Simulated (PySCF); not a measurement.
## Single-point calculation of SiF2 (charge +1)

System: SiF2, charge +1, multiplicity 2.
Method: NEVPT2/STO-6G, ROHF (PySCF 2.14.0).

The geometry is that of the parent species in another charge or spin state. The geometry comes from this level: PBE0-D4/def2-TZVP.

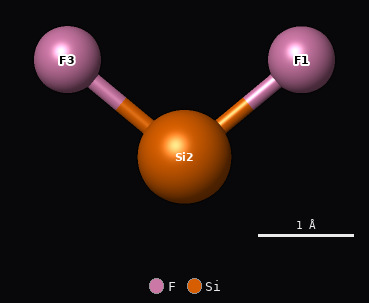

Fig. 1: The structure as given in the input (ball-and-stick view, seen on its broad side; atoms are numbered from 1 in the order of the input).

Key numbers

```csv
quantity,value
outcome,converged
total energy,−485.659138 hartree
SCF energy,−485.568174 hartree
correlation energy,−0.090964 hartree
basis functions,19
⟨S²⟩,0.750
hardware,"1 thread of Intel Xeon (Granite Rapids), 64 GiB of memory available, shared host"
wall time,1.1 s
peak memory,0.12 GiB
```

Notes

The record of the run, not the program, notes: dipole of an ion depends on the origin.

The input (run.py)
```python
import numpy
from pyscf import gto, scf, mp, mcscf, mrpt

mol = gto.M(
    atom=[
    ('F', (0.166300, 1.246800, 0.229400)),
    ('Si', (-0.594900, -0.046400, -0.330100)),
    ('F', (0.428600, -1.200400, 0.100700)),
],
    max_memory=1860,
    basis='sto-6g',
    verbose=3,
    spin=1,
    charge=1,
)

mf = scf.ROHF(mol)
mf.conv_tol = 1e-10
mf.kernel()
if not mf.converged:
    mf = mf.newton().run(mf.mo_coeff, mf.mo_occ)

pt = mp.MP2(scf.addons.convert_to_uhf(mf)).run()
noons, natorbs = mcscf.addons.make_natural_orbitals(pt)
print('natural occupations', numpy.round(noons[:40], 4))
cas = mcscf.CASSCF(mf, 3, 3)
cas.fix_spin_(ss=0.75)
cas.natorb = True
cas.kernel(natorbs)
e_pt2 = mrpt.NEVPT(cas).kernel()
e_final = cas.e_tot + e_pt2
print('E(%s) = %.9f' % ('NEVPT2', e_final))
```

Run as:
```bash
OMP_NUM_THREADS=1 python run.py
```

Output
```
converged SCF energy = -485.568174058603
E(UMP2) = -485.655307222226  E_corr = -0.0871331636227899
E(SCS-UMP2) = -485.654120732299  E_corr = -0.0859466736952565
natural occupations [2.     2.     2.     2.     1.9998 1.9998 1.9998 1.9994 1.9991 1.9939
 1.9926 1.9857 1.985  1.9819 1.9706 1.012  0.0318 0.0258 0.0229]
CASSCF energy = -485.588941474449
CASCI E = -485.588941474449  E(CI) = -3.82141160790059  S^2 = 0.7500000
Sr    (-1)',   E = -0.00020162953563
Si    (+1)',   E = -0.00334691628089
Sijrs (0)  ,   E = -0.02296334847243
Sijr  (+1) ,   E = -0.01606846394495
Srsi  (-1) ,   E = -0.00490012872500
Srs   (-2) ,   E = -0.00139983811031
Sij   (+2) ,   E = -0.00240384354177
Sir   (0)' ,   E = -0.01891224250372
Nevpt2 Energy = -0.070196411114710
E(NEVPT2) = -485.659137886
```
